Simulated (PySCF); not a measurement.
# CH4Be (BeMeH) at M06-2X/def2-TZVP (density fitting)

Aim: the vertical ionisation energy of CH4Be (BeMeH) at M06-2X/def2-TZVP (density fitting), from 2 runs. Input form: a Python script.

The results are computed with PySCF 2.14.0.

2 further runs of the same task are left out: 2 set aside as unsound or not needed.

### 1 The structure to begin with

CH4Be has 6 atoms, charge 0, and is taken as a singlet. As SMILES, `[H][Be][CH3]`. Geometry: a GFN2-xTB relaxation, a rough one for these elements and not checked as a minimum.

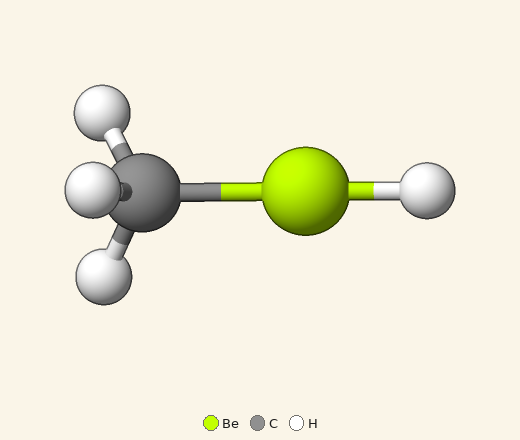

The structure, seen from a chosen angle (beryllium green, carbon grey, hydrogen white).

### 2 A single-point energy at M06-2X/def2-TZVP (density fitting)

run.py

```python
# BeMeH
from pyscf import gto, dft
from pyscf import df

mol = gto.Mole()
mol.atom = [
    ('Be', (-0.008130, 0.005930, -1.161750)),
    ('C', (0.001650, 0.000210, 0.563950)),
    ('H', (-0.430450, 0.891450, 1.022720)),
    ('H', (0.998090, -0.072360, 1.005040)),
    ('H', (-0.550560, -0.828180, 1.012550)),
    ('H', (-0.010600, 0.002940, -2.442520)),
]
mol.spin = 0
mol.basis = 'def2-tzvp'
mol.max_memory = 1860
mol.charge = 0
mol.verbose = 4
mol.build()

mf = dft.RKS(mol)
mf.xc = 'm06-2x'
mf = mf.density_fit(auxbasis=df.aug_etb(mol, beta=2.0))
mf.conv_tol = 1e-10
mf.grids.level = 4
mf.kernel()
if not mf.converged:
    mf = mf.newton().run(mf.mo_coeff, mf.mo_occ)

etot = mf.e_tot
print('E(%s) = %.9f' % ('M06-2X', etot))
```

Launch:

```console
$ OMP_NUM_THREADS=1 python run.py
```

The program printed:

```text
PySCF version 2.14.0

[INPUT] num. atoms = 6
[INPUT] num. electrons = 14
[INPUT] charge = 0
[INPUT] spin (= nelec alpha-beta = 2S) = 0
[INPUT] symmetry False subgroup None
[INPUT] Mole.unit = angstrom
[INPUT] Symbol           X                Y                Z      unit          X                Y                Z       unit  Magmom
[INPUT]  1 Be    -0.008130000000   0.005930000000  -1.161750000000 AA   -0.015363473393   0.011206075919  -2.195389325213 Bohr   0.0
[INPUT]  2 C      0.001650000000   0.000210000000   0.563950000000 AA    0.003118048106   0.000396842486   1.065711047948 Bohr   0.0
[INPUT]  3 H     -0.430450000000   0.891450000000   1.022720000000 AA   -0.813432610319   1.684596353744   1.932660702115 Bohr   0.0
[INPUT]  4 H      0.998090000000  -0.072360000000   1.005040000000 AA    1.886116747667  -0.136740582374   1.899250344233 Bohr   0.0
[INPUT]  5 H     -0.550560000000  -0.828180000000   1.012550000000 AA   -1.040407615141  -1.565033381842   1.913442187428 Bohr   0.0
[INPUT]  6 H     -0.010600000000   0.002940000000  -2.442520000000 AA   -0.020031096920   0.005555794806  -4.615693853773 Bohr   0.0

[... 69 lines left out ...]
converged SCF energy = -55.2249810166154
E(M06-2X) = -55.224981017
```

It took 14 s on 1 thread of Arm Neoverse V1, shared host; peak memory 0.39 GiB.

### 3 The doublet cation

calc.py

```python
from pyscf import gto, dft
from pyscf import df

mol = gto.Mole()
mol.atom = '''
Be    -0.008130     0.005930    -1.161750
C      0.001650     0.000210     0.563950
H     -0.430450     0.891450     1.022720
H      0.998090    -0.072360     1.005040
H     -0.550560    -0.828180     1.012550
H     -0.010600     0.002940    -2.442520
'''
mol.verbose = 3
mol.basis = 'def2-tzvp'
mol.charge = 1
mol.max_memory = 1860
mol.spin = 1
mol.build()

mf = dft.UKS(mol, xc='m06-2x')
mf = mf.density_fit(auxbasis=df.aug_etb(mol, beta=2.0))
mf.conv_tol = 1e-10
mf.grids.level = 4
mf.kernel()
if not mf.converged:
    mf = mf.newton().run(mf.mo_coeff, mf.mo_occ)

e_tot = mf.e_tot
print('Final energy', e_tot)
```

Launch:

```console
$ OMP_NUM_THREADS=1 python calc.py
```

The program printed:

```text
WARN: HOMO -0.351372327815648 >= LUMO -0.35137232781565

converged SCF energy = -54.8122783353061  <S^2> = 0.76489629  2S+1 = 2.0148412
Final energy -54.81227833530609
```

It took 32 s on 1 thread of Arm Neoverse V1, shared host; peak memory 0.41 GiB.

### 4 Results

Level: M06-2X/def2-TZVP (density fitting).

| quantity | value |
| --- | --- |
| singlet CH4Be: total energy | -55.22498 Eh |
| singlet CH4Be: dipole moment | 0.37 D |
| singlet CH4Be: HOMO energy | -9.66 eV |
| singlet CH4Be: LUMO energy | 0.42 eV |
| singlet CH4Be: HOMO–LUMO gap | 10.07 eV |
| doublet cation: total energy | -54.81228 Eh |
| doublet cation: HOMO energy (highest over α and β) | -17.40 eV |
| doublet cation: LUMO energy (lowest over α and β) | -12.89 eV |
| doublet cation: ⟨S²⟩ | 0.765 |
| vertical ionisation energy (to the doublet cation) | 11.230 eV |

In words: The vertical ionisation energy comes to 11.23 eV (259 kcal/mol). The negative HOMO energy of the first species, 9.66 eV, lies 1.57 eV below that difference. Mulliken charges (singlet CH4Be) run from -0.56 on C2 to +0.25 on Be1.
